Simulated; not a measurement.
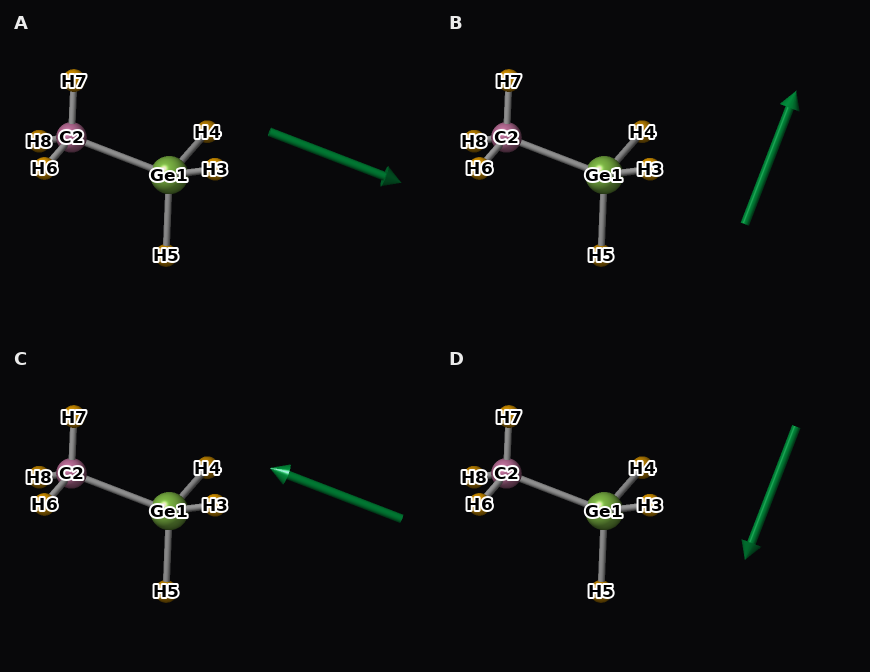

The same molecule four times, each with an arrow. Computed geometry: PBE0-D4/def2-TZVP optimisation. Level of theory: RKS PBE0-D4/def2-TZVP.

Which arrow points along the dipole moment, from the negative to the positive end?

Answer. C. The dipole moment is 0.73 D; it points from the side of H3, H4, H5 to the side of H6, H7, H8 (the outermost atoms at the two ends).

The PBE0-D4/def2-TZVP vibrational analysis behind this (8 atoms in its input) took 24 s of wall time on 4 threads of Arm Neoverse V2. The host was shared, and the program was a development build.
